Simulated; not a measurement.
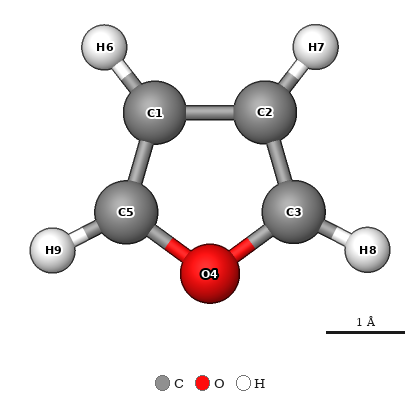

**Figure 1.** The structure as given in the input (ball-and-stick view, seen on its broad side; atoms are numbered from 1 in the order of the input).

C4H4O: single-point calculation

C4H4O, computed with PBE0/aug-cc-pVDZ, RKS.

The geometry comes from this level: PBE0-D4/def2-TZVP.

The input:
```yaml
basis:
  gaussian:
    orbitals: aug-cc-pVDZ
    fitting: {mean_field: x2c-jfit}
crystal:
  periodic: [false, false, false]
  atoms:
    - symbol: C
      position_ang: [0.281100, 0.977400, -0.084000]
    - symbol: C
      position_ang: [0.817600, -0.248800, -0.579600]
    - symbol: C
      position_ang: [-0.000500, -1.224800, -0.122600]
    - symbol: O
      position_ang: [-1.001000, -0.697400, 0.616400]
    - symbol: C
      position_ang: [-0.817300, 0.641100, 0.630900]
    - symbol: H
      position_ang: [0.663600, 1.973100, -0.240900]
    - symbol: H
      position_ang: [1.694300, -0.382300, -1.192800]
    - symbol: H
      position_ang: [-0.006600, -2.296600, -0.230700]
    - symbol: H
      position_ang: [-1.542600, 1.212000, 1.186300]
total_charge: 0
hamiltonian:
  xc: pbe0
```

Run on 1 thread of Arm Neoverse V1, 24 GiB of memory available, shared host.

Run as:
```bash
dft run input.yaml --threads 1 --pin off --max-ram 3480MiB --events-out events.jsonl --progress --plain --runs-dir runs
```

What the program printed:
```
Functional definition: PBE0
  name "PBE0"
  parameter a = 0.25
  parameter kappa = 0.804
  parameter beta = 0.06672455060314922
  exchange = (1 - a)*pbe_x(kappa = kappa, mu = beta*pi^2/3) + a*exact_x
  correlation = pbe_c(beta = beta)
394 factors; integrals over basis functions are off by at most 3.1e-1 eV
mean field evaluation 1: about -6245.2822 eV, gradient 5.4e1 eV
mean field evaluation 2: about -6241.7387 eV, gradient 6.6e1 eV
mean field evaluation 4: about -6252.7546 eV, gradient 6.5e0 eV
mean field evaluation 8: about -6252.8488 eV, gradient 9.7e-2 eV
mean field -6252.84878110 eV, -229.7879543723 hartree, gradient 1.7e-5 eV, S^2 0.000000; 0 other end points of the search recorded, 0 dependent functions left out
reference -6252.84884383 eV, -229.7879566774 hartree; 18, 18 occupied and 133, 133 virtual orbitals, 394 factors
Total energy: -6252.84884383 eV, -229.7879566774 hartree
```

Key numbers:

- outcome: converged
- total energy: −229.787957 hartree
- basis functions: 151
- SCF solution under orbital rotations: stable
- wall time: 3.9 s
- peak memory: 0.16 GiB
